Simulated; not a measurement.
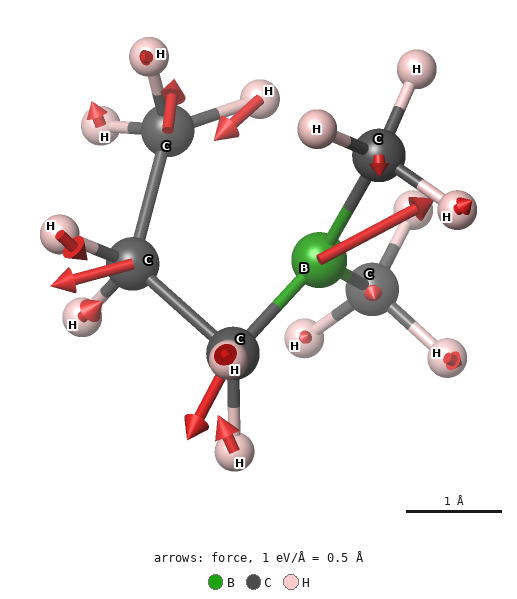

Starting geometry of C5H13B (started from a transition state, displaced along its imaginary mode) with the computed forces as red arrows. The picture is a ball-and-stick view, seen from a free direction.

Computed with RKS PBE0-D4/def2-TZVP.

Input
```yaml
crystal:
  periodic: [false, false, false]
  atoms:
    - {symbol: B, position_ang: [-0.279175, -0.534646, 0.219732]}
    - {symbol: C, position_ang: [0.552743, 1.472768, -0.110710]}
    - {symbol: C, position_ang: [-1.675243, 0.060118, 0.679656]}
    - {symbol: C, position_ang: [0.841072, -1.011126, 1.242913]}
    - {symbol: C, position_ang: [-0.151209, -0.961630, -1.180445]}
    - {symbol: C, position_ang: [0.572426, 0.411567, -1.277450]}
    - {symbol: H, position_ang: [0.468151, 1.295974, 1.000282]}
    - {symbol: H, position_ang: [1.547484, 1.906584, -0.214112]}
    - {symbol: H, position_ang: [-0.232059, 2.206504, -0.311886]}
    - {symbol: H, position_ang: [-2.215800, 0.582499, -0.120334]}
    - {symbol: H, position_ang: [-2.223682, -0.869786, 0.857663]}
    - {symbol: H, position_ang: [-1.704855, 0.668074, 1.582627]}
    - {symbol: H, position_ang: [0.908605, -0.477061, 2.192812]}
    - {symbol: H, position_ang: [1.850470, -1.068528, 0.810951]}
    - {symbol: H, position_ang: [0.531949, -2.040093, 1.438766]}
    - {symbol: H, position_ang: [-1.068488, -1.050367, -1.791472]}
    - {symbol: H, position_ang: [0.489208, -1.845757, -1.390641]}
    - {symbol: H, position_ang: [0.148011, 1.027216, -2.109992]}
    - {symbol: H, position_ang: [1.640191, 0.227589, -1.518259]}
basis:
  gaussian: {orbitals: def2-TZVP}
hamiltonian: {xc: pbe0, dispersion: d4}
relax: {f_tol: 0.005, max_steps: 200}
```

Run as
```bash
dft run in.yaml --threads 4 --pin off --events-out ev --progress --plain --max-ram 63488MiB --backend cuda --devices 0, --max-vram 37GiB
```

What follows when this structure is relaxed?

Answer. It isn't relaxed: the largest force vector, on B1, is 2.88 eV/Å. The final displacements have little in common with the starting forces (cosine between the two patterns 0.16). H12 moves most after the best rigid fit: 2.30 Å. By element the largest moves are H 2.30 Å, C 1.03 Å, B 0.41 Å. Near-neighbour distances that change, for instance: B1–C2 2.198 → 3.266 Å, B1–C6 1.965 → 2.667 Å, B1–C5 1.469 → 1.572 Å, C2–C6 1.577 → 1.520 Å. Bond angles that change, for instance: B1–C5–C6 81.0° → 119.0°, C6–C2–H7 128.6° → 111.2°, B1–C5–H17 117.5° → 102.7°. Among other motions, groups turn about B1–C3 by about 65°, C5–C6 by about 60°, C2–C6 by about 35°. The energy falls by 139.0 kJ/mol in 44 accepted moves (48 points after the start). Largest force component: 2.8 eV/Å at the start, 0.0046 eV/Å at the end. The line search rejected the trial steps at points 8, 15, 24, 31 of the run, counted from 0.

Run time: the PBE0-D4/def2-TZVP run behind this (19 atoms in its input) needed 45 s (wall time) on one NVIDIA H100 GPU, with 4 threads of AMD EPYC 7R13. The host and GPU were shared with other jobs. The program was a development build.
